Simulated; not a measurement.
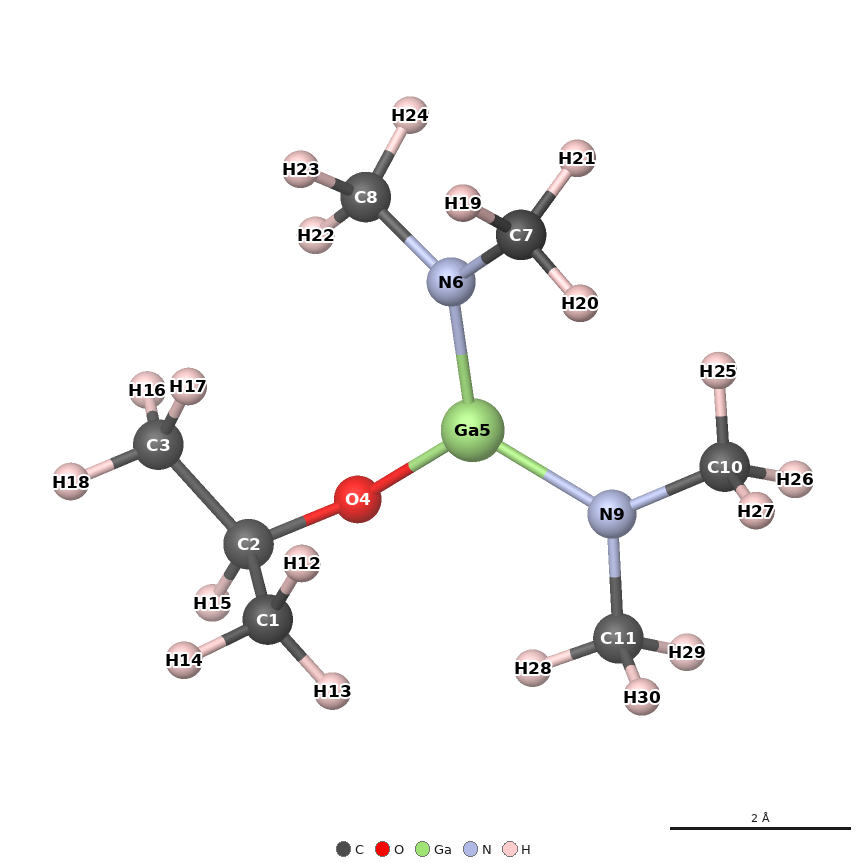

Atoms carry their numbers in the input. Computed geometry: PBE0-D4/def2-TZVP optimisation. No frequency run is at hand to confirm it as a minimum.

Which atoms are bonded, and how long are the bonds? Leave out bonds to hydrogen.

```tsv
bond	length (Å)
C1–C2	1.519
C2–C3	1.518
C2–O4	1.408
O4–Ga5	1.795
Ga5–N6	1.821
Ga5–N9	1.816
N6–C7	1.438
N6–C8	1.439
N9–C10	1.437
N9–C11	1.440
```

Run time: the PBE0-D4/def2-TZVP relaxation behind this took 34 s (wall time) on one NVIDIA H100 GPU, with 11 threads of AMD EPYC 7R13. Shared host; development build.
